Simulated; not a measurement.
## Run report: CH7BClGeN, geometry relaxation

- system: CH7BClGeN
- method: RKS PBE0-D4/def2-SVP

It belongs to a series of runs on one base structure; here: end point A relaxed. Figures and captions count atoms from 1; the log counts them from 0 in places.

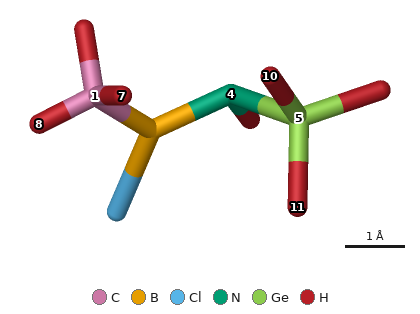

The structure as given in the input (stick view, seen at an oblique angle; atoms are numbered from 1 in the order of the input). Sticks mark near contacts. Bond lengths as drawn: B–C 1.59 Å, B–Cl 1.85 Å, B–N 1.52 Å, C–H 1.07 to 1.19 Å, Ge–H 1.51 to 1.57 Å, Ge–N 1.81 Å and H–N 1.06 Å.

### The input
```yaml
crystal:
  periodic: [false, false, false]
  atoms:
    - { symbol: C, position_ang: [0.0156, 0.5956, 1.6978] }
    - { symbol: B, position_ang: [-0.6271, -0.4601, 0.6966] }
    - { symbol: Cl, position_ang: [-1.1138, -2.1194, 1.3447] }
    - { symbol: "N", position_ang: [-0.8978, -0.0749, -0.744] }
    - { symbol: Ge, position_ang: [0.6248, 0.0045, -1.7243] }
    - { symbol: H, position_ang: [-0.7189, 1.5275, 1.7207] }
    - { symbol: H, position_ang: [0.9904, 0.9735, 1.3326] }
    - { symbol: H, position_ang: [0.1098, 0.2326, 2.6989] }
    - { symbol: H, position_ang: [-1.5081, -0.8635, -1.1073] }
    - { symbol: H, position_ang: [1.4643, 1.2197, -1.1909] }
    - { symbol: H, position_ang: [1.4195, -1.2985, -1.4971] }
    - { symbol: H, position_ang: [0.3185, 0.2079, -3.1938] }
basis:
  gaussian: { orbitals: def2-SVP }
hamiltonian:
  xc: pbe0
  dispersion: d4
relax:
  f_tol: 0.02
  max_steps: 50
```

Run on 2 threads of Intel Xeon (Sapphire Rapids), 16 GiB of memory available, shared host.

Command:
```bash
dft run input.yaml --threads 2 --pin off --max-ram 3072MiB --backend cpu --events-out ev --progress --plain --runs-dir out
```

### Log
```
The last accepted step is kept in [file] (removed where the run ends without a failure and the disk answers)
Engine: dft, x86_64-unknown-linux-gnu
Functional definition: PBE0
  parameter a = 0.25
  parameter kappa = 0.804
  parameter beta = 0.06672455060314922
  exchange = (1 - a)*pbe_x(kappa = kappa, mu = beta*pi^2/3) + a*exact_x
  correlation = pbe_c(beta = beta)
1395 factors; integrals over basis functions are off by at most 3.3e-4 eV
mean field evaluation 1: about -72324.2048 eV, gradient 5.9e1 eV
mean field evaluation 2: about -72315.6725 eV, gradient 8.2e1 eV
mean field evaluation 4: about -72331.5589 eV, gradient 3.3e0 eV
mean field evaluation 8: about -72331.6227 eV, gradient 2.9e-1 eV
mean field evaluation 16: about -72331.6229 eV, gradient 3.2e-5 eV
mean field -72331.62288512 eV, -2658.1381128932 hartree, gradient 3.2e-5 eV, S^2 0.000000; 0 other end points of the search recorded, 0 dependent functions left out
the calculation of the forces begins
reference -72331.62291501 eV, -2658.1381139917 hartree; 37, 37 occupied and 90, 90 virtual orbitals, 1395 factors
relax step   1: F+E_penalty+E_count = -72331.86617427 eV  Δ(F+E_penalty+E_count) = +0.000e0 eV  max|allowed force component| = 2.735e0 eV/Å  Δτ_max = 0.0000 Å  (27 SCF iters, accepted)
these checks for a lower state are left out or cut short: starts, cluster_reference, orbital_swaps, neighbouring_geometries, increment
1395 factors; integrals over basis functions are off by at most 3.1e-4 eV
mean field -72332.06481597 eV, -2658.1543535526 hartree, gradient 1.5e-5 eV, S^2 0.000000; 0 other end points of the search recorded, 0 dependent functions left out
[... from here on the field's lines of each further geometry are left out, up to the last ...]
relax step   2: F+E_penalty+E_count = -72332.30802057 eV  Δ(F+E_penalty+E_count) = -4.418e-1 eV  max|allowed force component| = 1.756e0 eV/Å  Δτ_max = 0.1934 Å  (29 SCF iters, accepted)
relax step   3: F+E_penalty+E_count = -72332.45943214 eV  Δ(F+E_penalty+E_count) = -1.514e-1 eV  max|allowed force component| = 7.210e-1 eV/Å  Δτ_max = 0.1956 Å  (30 SCF iters, accepted)
relax step   4: F+E_penalty+E_count = -72332.56678699 eV  Δ(F+E_penalty+E_count) = -1.074e-1 eV  max|allowed force component| = 3.618e-1 eV/Å  Δτ_max = 0.2000 Å  (29 SCF iters, accepted)
relax step   5: F+E_penalty+E_count = -72332.63090158 eV  Δ(F+E_penalty+E_count) = -6.411e-2 eV  max|allowed force component| = 5.091e-1 eV/Å  Δτ_max = 0.1951 Å  (29 SCF iters, accepted)
relax step   6: F+E_penalty+E_count = -72332.69075208 eV  Δ(F+E_penalty+E_count) = -5.985e-2 eV  max|allowed force component| = 3.258e-1 eV/Å  Δτ_max = 0.1945 Å  (29 SCF iters, accepted)
relax step   7: F+E_penalty+E_count = -72332.72798677 eV  Δ(F+E_penalty+E_count) = -3.723e-2 eV  max|allowed force component| = 1.298e-1 eV/Å  Δτ_max = 0.2000 Å  (28 SCF iters, accepted)
relax step   8: F+E_penalty+E_count = -72332.73810732 eV  Δ(F+E_penalty+E_count) = -1.012e-2 eV  max|allowed force component| = 1.015e-1 eV/Å  Δτ_max = 0.1574 Å  (28 SCF iters, accepted)
relax step   9: F+E_penalty+E_count = -72332.74548414 eV  Δ(F+E_penalty+E_count) = -7.377e-3 eV  max|allowed force component| = 6.400e-2 eV/Å  Δτ_max = 0.0905 Å  (29 SCF iters, accepted)
relax step  10: F+E_penalty+E_count = -72332.74966527 eV  Δ(F+E_penalty+E_count) = -4.181e-3 eV  max|allowed force component| = 5.942e-2 eV/Å  Δτ_max = 0.1148 Å  (30 SCF iters, accepted)
relax step  11: F+E_penalty+E_count = -72332.74814198 eV  Δ(F+E_penalty+E_count) = +1.523e-3 eV  max|allowed force component| = 2.946e-1 eV/Å  Δτ_max = 0.1244 Å  (30 SCF iters, rejected (line search))
relax step  12: F+E_penalty+E_count = -72332.75143532 eV  Δ(F+E_penalty+E_count) = -1.770e-3 eV  max|allowed force component| = 1.660e-1 eV/Å  Δτ_max = 0.0622 Å  (30 SCF iters, accepted)
relax step  13: F+E_penalty+E_count = -72332.75409024 eV  Δ(F+E_penalty+E_count) = -2.655e-3 eV  max|allowed force component| = 1.569e-1 eV/Å  Δτ_max = 0.0919 Å  (30 SCF iters, accepted)
relax step  14: F+E_penalty+E_count = -72332.75571897 eV  Δ(F+E_penalty+E_count) = -1.629e-3 eV  max|allowed force component| = 9.036e-2 eV/Å  Δτ_max = 0.0449 Å  (29 SCF iters, accepted)
relax step  15: F+E_penalty+E_count = -72332.75774297 eV  Δ(F+E_penalty+E_count) = -2.024e-3 eV  max|allowed force component| = 1.356e-1 eV/Å  Δτ_max = 0.1295 Å  (30 SCF iters, accepted)
relax step  16: F+E_penalty+E_count = -72332.76007831 eV  Δ(F+E_penalty+E_count) = -2.335e-3 eV  max|allowed force component| = 1.314e-1 eV/Å  Δτ_max = 0.0659 Å  (30 SCF iters, accepted)
relax step  17: F+E_penalty+E_count = -72332.76231000 eV  Δ(F+E_penalty+E_count) = -2.232e-3 eV  max|allowed force component| = 8.663e-2 eV/Å  Δτ_max = 0.0430 Å  (30 SCF iters, accepted)
relax step  18: F+E_penalty+E_count = -72332.76406687 eV  Δ(F+E_penalty+E_count) = -1.757e-3 eV  max|allowed force component| = 7.323e-2 eV/Å  Δτ_max = 0.0835 Å  (30 SCF iters, accepted)
relax step  19: F+E_penalty+E_count = -72332.76521287 eV  Δ(F+E_penalty+E_count) = -1.146e-3 eV  max|allowed force component| = 4.415e-2 eV/Å  Δτ_max = 0.0545 Å  (30 SCF iters, accepted)
relax step  20: F+E_penalty+E_count = -72332.76567864 eV  Δ(F+E_penalty+E_count) = -4.658e-4 eV  max|allowed force component| = 1.711e-2 eV/Å  Δτ_max = 0.0444 Å  (31 SCF iters, accepted)
the calculation of the forces begins
reference -72332.52573748 eV, -2658.1712921054 hartree; 37, 37 occupied and 90, 90 virtual orbitals, 1395 factors
relax step  21: F+E_penalty+E_count = -72332.76578848 eV  Δ(F+E_penalty+E_count) = -1.098e-4 eV  max|allowed force component| = 1.039e-2 eV/Å  Δτ_max = 0.0222 Å  (24 SCF iters, accepted)
1395 factors; integrals over basis functions are off by at most 4.1e-4 eV
mean field evaluation 160: about -72316.9610 eV, gradient 8.2e1 eV
```

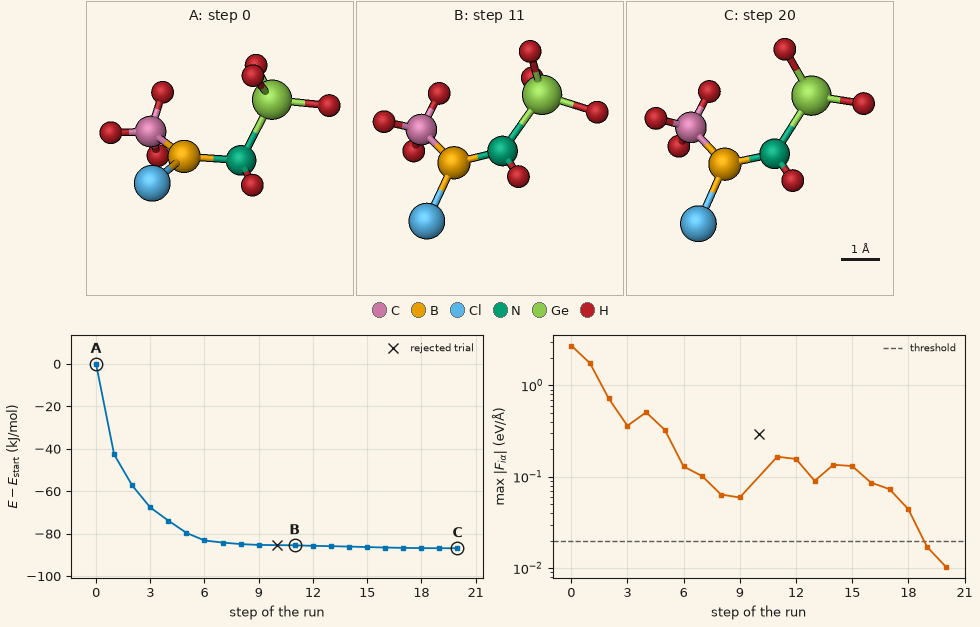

Frames of the relaxation (ball-and-stick view, seen at a tilt) above the curves, on which the letters mark them (the first geometry is step 0 here and step 1 in the log).

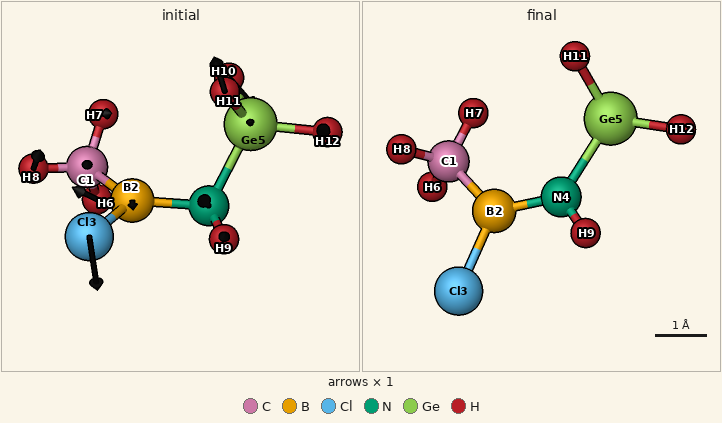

Before (left) and after (right) the relaxation, at one scale (ball-and-stick view, seen at a tilt). The black arrows give the displacements, at true length. After 20 geometry steps the energy has fallen by 86.8 kJ/mol. Largest force component: 2.7 eV/Å at the start, 0.01 eV/Å at the end. The line search rejected the trial step at point 10 (counted from 0) and went back. Cl3 moves most after the best rigid fit: 1.51 Å. Largest moves by element: Cl 1.51 Å, H 1.09 Å, N 0.54 Å, C 0.24 Å, B 0.22 Å, Ge 0.15 Å. Distances before and after: B2–N4 1.516 → 1.400 Å, C1–H6 1.187 → 1.102 Å, B2–Cl3 1.847 → 1.793 Å, N4–H9 1.061 → 1.016 Å. Among the angles that change: B2–N4–Ge5 112.0° → 126.6°, B2–N4–H9 103.8° → 117.3°, Ge5–N4–H9 109.3° → 116.1°. (Atoms are counted from 1 in the order of the input.)

```
mean field -72332.52570829 eV, -2658.1712910327 hartree, gradient 1.5e-5 eV, S^2 0.000000; 1 other end points of the search recorded, 0 dependent functions left out
the calculation of the forces begins
reference -72332.52573748 eV, -2658.1712921054 hartree; 37, 37 occupied and 90, 90 virtual orbitals, 1395 factors
Total energy: -72332.76581767 eV, -2658.1801148899 hartree
Atom 0 at     0.163731     0.398175     1.642274 Å, force     0.002273    -0.004489    -0.002061 eV/Å
Atom 1 at    -0.833485    -0.390276     0.719817 Å, force     0.002625    -0.005612    -0.010392 eV/Å
Atom 2 at    -2.273756    -1.141343     1.477929 Å, force    -0.003530     0.000463     0.000492 eV/Å
Atom 3 at    -0.678808    -0.552618    -0.662524 Å, force     0.008583     0.009617     0.010055 eV/Å
Atom 4 at     0.704032     0.108716    -1.706969 Å, force    -0.008977    -0.005357    -0.002348 eV/Å
Atom 5 at    -0.364644     1.217402     2.156320 Å, force    -0.002899     0.000603     0.002950 eV/Å
Atom 6 at     1.027946     0.830119     1.114372 Å, force    -0.002409    -0.000974    -0.004008 eV/Å
Atom 7 at     0.546657    -0.263936     2.435818 Å, force    -0.002006     0.000932     0.002053 eV/Å
Atom 8 at    -1.392147    -1.084755    -1.151647 Å, force    -0.001627    -0.001373     0.006574 eV/Å
Atom 9 at     0.743266     1.642349    -1.608211 Å, force     0.005080    -0.000755    -0.003990 eV/Å
Atom 10 at     2.043256    -0.483471    -1.238766 Å, force     0.003012     0.003595     0.002294 eV/Å
Atom 11 at     0.391153    -0.335463    -3.144513 Å, force    -0.000126     0.003351    -0.001620 eV/Å
Dipole moment:     0.275062     0.102140    -0.369898 e Å
```

### Trajectory as extended XYZ (Å, eV, eV/Å), 9 of the 21 frames kept, from step=1 to step=21
```
12
Properties=species:S:1:pos:R:3:forces:R:3 step=1 energy=-72331.86617
C     0.0156    0.5956    1.6978   -1.5130   1.4505  -1.3174
B    -0.6271   -0.4601    0.6966   -0.5398   0.7072  -1.1678
Cl   -1.1138   -2.1194    1.3447    0.1732   1.2121  -0.6507
N    -0.8978   -0.0749   -0.7440   -1.4353  -2.7348   2.7028
Ge    0.6248    0.0045   -1.7243    1.4734   0.6482  -0.0413
H    -0.7189    1.5275    1.7207    1.3815  -1.6821  -0.0987
H     0.9904    0.9735    1.3326   -0.1942  -0.0066   0.1018
H     0.1098    0.2326    2.6989    0.2024  -0.3604   0.9751
H    -1.5081   -0.8635   -1.1073    0.7964   1.1885   0.1990
H     1.4643    1.2197   -1.1909   -0.2750  -0.4153  -0.1927
H     1.4195   -1.2985   -1.4971    0.1211  -0.0066  -0.1497
H     0.3185    0.2079   -3.1938   -0.1907  -0.0007  -0.3604
12
Properties=species:S:1:pos:R:3:forces:R:3 step=3 energy=-72332.45943
C     0.0127    0.5900    1.6739    0.4168  -0.3669  -0.0096
B    -0.6671   -0.4505    0.7174   -0.7210  -0.1067  -0.0320
Cl   -1.4423   -1.9291    1.4136    0.0656   0.2839   0.0326
N    -0.8445   -0.2693   -0.6801    0.6647  -0.1877   0.1316
Ge    0.6778    0.0521   -1.7195   -0.1385  -0.1573  -0.1147
H    -0.6357    1.4689    1.7285   -0.2621   0.2400   0.0402
H     0.9710    0.9580    1.2753    0.0545   0.0024   0.0517
H     0.1699    0.2126    2.6964    0.0038   0.0278  -0.1359
H    -1.4095   -1.0087   -1.0926   -0.0467  -0.0112  -0.0510
H     1.4192    1.2701   -1.1737   -0.0060   0.1198   0.0339
H     1.5810   -1.2036   -1.6191   -0.0095   0.1377  -0.0689
H     0.2446    0.2544   -3.1861   -0.0215   0.0182   0.1221
12
Properties=species:S:1:pos:R:3:forces:R:3 step=6 energy=-72332.69075
C     0.0629    0.5314    1.6515   -0.1418  -0.0420  -0.0248
B    -0.7400   -0.4826    0.7497   -0.0003   0.0885  -0.0532
Cl   -1.9002   -1.6050    1.5608    0.1164   0.2295  -0.1969
N    -0.6658   -0.5318   -0.6575   -0.1239  -0.1976   0.3258
Ge    0.7114    0.0791   -1.7405    0.0929  -0.0475   0.0564
H    -0.5473    1.4523    1.7256    0.0459  -0.0506   0.0097
H     1.0418    0.8342    1.2511   -0.0071  -0.0318  -0.0277
H     0.1943    0.1613    2.6767    0.0404  -0.0276   0.0173
H    -1.3194   -1.1840   -1.0883    0.1412   0.0373  -0.0633
H     1.2469    1.4072   -1.1810   -0.0637  -0.0556  -0.0175
H     1.8355   -0.9839   -1.7531   -0.0524   0.1078  -0.0314
H     0.1571    0.2667   -3.1609   -0.0476  -0.0105   0.0057
12
Properties=species:S:1:pos:R:3:forces:R:3 step=9 energy=-72332.74548
C     0.0726    0.5196    1.6562   -0.0627   0.0194   0.0167
B    -0.7741   -0.4400    0.7452    0.0123   0.0179  -0.0640
Cl   -2.1616   -1.2974    1.4934    0.0035  -0.0054   0.0065
N    -0.5605   -0.6683   -0.6225    0.0394   0.0187   0.0237
Ge    0.7340    0.0605   -1.7355   -0.0441   0.0320  -0.0342
H    -0.5437    1.3981    1.9197    0.0296  -0.0418   0.0084
H     0.9996    0.8903    1.1957    0.0060  -0.0146  -0.0030
H     0.3243    0.0261    2.6081    0.0080   0.0106  -0.0168
H    -1.2023   -1.3167   -1.0723    0.0208   0.0366   0.0140
H     1.1376    1.4430   -1.2034   -0.0104  -0.0486   0.0188
H     1.9585   -0.8679   -1.8236    0.0066   0.0018   0.0323
H     0.0928    0.1975   -3.1269   -0.0087  -0.0266  -0.0025
12
Properties=species:S:1:pos:R:3:forces:R:3 step=11 energy=-72332.74814 accepted=F
C     0.0867    0.5011    1.6694    0.0598   0.1073   0.2946
B    -0.7959   -0.3914    0.7271   -0.0418  -0.0454   0.0766
Cl   -2.2070   -1.2285    1.4634    0.0268   0.0284  -0.0147
N    -0.5874   -0.6107   -0.6398   -0.0632  -0.0373  -0.0449
Ge    0.7353    0.0572   -1.7511    0.0856  -0.0210  -0.0536
H    -0.5388    1.2960    2.1325    0.1936  -0.2398  -0.1340
H     0.9506    0.9848    1.1803   -0.1223  -0.0656   0.0386
H     0.4702   -0.1157    2.5121   -0.1191   0.1922  -0.2430
H    -1.2532   -1.2315   -1.0929    0.0148   0.0154   0.0120
H     1.0386    1.5051   -1.3371   -0.0029  -0.0215  -0.0401
H     2.0134   -0.8066   -1.6454   -0.0912   0.0713  -0.0129
H     0.1648   -0.0150   -3.1848    0.0597   0.0160   0.1214
12
Properties=species:S:1:pos:R:3:forces:R:3 step=13 energy=-72332.75409
C     0.0927    0.4914    1.6590    0.0348   0.0117   0.0482
B    -0.8002   -0.4026    0.7289   -0.0498   0.0179   0.1569
Cl   -2.2091   -1.2303    1.4744    0.0036  -0.0030  -0.0147
N    -0.6004   -0.6090   -0.6391   -0.0222  -0.0421  -0.1065
Ge    0.7347    0.0634   -1.7356    0.0527  -0.0075  -0.0434
H    -0.5216    1.2897    2.1122    0.0523  -0.0399  -0.0440
H     0.9464    0.9601    1.1447   -0.0220  -0.0007   0.0553
H     0.4790   -0.1075    2.5030   -0.0155   0.0422  -0.0783
H    -1.2700   -1.2222   -1.0957    0.0124   0.0058  -0.0232
H     1.0260    1.5194   -1.3372   -0.0142  -0.0439  -0.0232
H     2.0160   -0.7900   -1.6071   -0.0762   0.0591  -0.0090
H     0.1836   -0.0174   -3.1738    0.0442   0.0005   0.0820
12
Properties=species:S:1:pos:R:3:forces:R:3 step=16 energy=-72332.76008
C     0.1281    0.4490    1.6517   -0.0481   0.0111   0.0523
B    -0.8259   -0.3897    0.7258    0.0557  -0.0570  -0.0643
Cl   -2.2496   -1.1883    1.4725    0.0291   0.0420  -0.0076
N    -0.6424   -0.5822   -0.6519   -0.0548   0.0036   0.0711
Ge    0.7201    0.0810   -1.7205    0.0785   0.0489  -0.0582
H    -0.4393    1.2560    2.1488    0.0458  -0.0639  -0.0318
H     0.9835    0.9058    1.1308   -0.0118  -0.0044  -0.0105
H     0.5244   -0.1900    2.4601   -0.0342   0.0345  -0.0409
H    -1.3318   -1.1593   -1.1262    0.0222   0.0182   0.0119
H     0.8809    1.5934   -1.4628   -0.0091  -0.1091  -0.0272
H     2.0490   -0.6496   -1.4163   -0.1200   0.0642  -0.0261
H     0.2802   -0.1812   -3.1781    0.0468   0.0118   0.1314
12
Properties=species:S:1:pos:R:3:forces:R:3 step=19 energy=-72332.76521
C     0.1552    0.4110    1.6389   -0.0031  -0.0079  -0.0270
B    -0.8326   -0.3939    0.7204    0.0124   0.0276   0.0387
Cl   -2.2718   -1.1444    1.4788   -0.0153  -0.0155   0.0068
N    -0.6702   -0.5664   -0.6586    0.0050  -0.0124  -0.0441
Ge    0.7080    0.1022   -1.7047    0.0174  -0.0008  -0.0126
H    -0.3817    1.2269    2.1481   -0.0103   0.0178   0.0072
H     1.0136    0.8485    1.1060    0.0033   0.0001   0.0089
H     0.5450   -0.2414    2.4362    0.0114  -0.0149   0.0150
H    -1.3752   -1.1129   -1.1441    0.0021   0.0074  -0.0008
H     0.7768    1.6316   -1.5531    0.0018  -0.0267  -0.0097
H     2.0472   -0.5293   -1.2816   -0.0308   0.0184  -0.0061
H     0.3628   -0.2871   -3.1523    0.0059   0.0068   0.0239
12
Properties=species:S:1:pos:R:3:forces:R:3 step=21 energy=-72332.76579
C     0.1637    0.3982    1.6423    0.0023  -0.0045  -0.0021
B    -0.8335   -0.3903    0.7198    0.0026  -0.0056  -0.0104
Cl   -2.2738   -1.1413    1.4779   -0.0035   0.0005   0.0005
N    -0.6788   -0.5526   -0.6625    0.0086   0.0096   0.0101
Ge    0.7040    0.1087   -1.7070   -0.0090  -0.0054  -0.0023
H    -0.3646    1.2174    2.1563   -0.0029   0.0006   0.0029
H     1.0279    0.8301    1.1144   -0.0024  -0.0010  -0.0040
H     0.5467   -0.2639    2.4358   -0.0020   0.0009   0.0021
H    -1.3921   -1.0848   -1.1516   -0.0016  -0.0014   0.0066
H     0.7433    1.6423   -1.6082    0.0051  -0.0008  -0.0040
H     2.0433   -0.4835   -1.2388    0.0030   0.0036   0.0023
H     0.3912   -0.3355   -3.1445   -0.0001   0.0034  -0.0016
```

### Results in brief

- outcome: converged
- total energy: −72332.7658 eV
- mean-field energy: −72332.5257 eV
- largest force (length of the vector) at the end: 0.016 eV/Å
- wall time: 77 s (CPU time 2.5 min)
- peak memory: 0.36 GiB
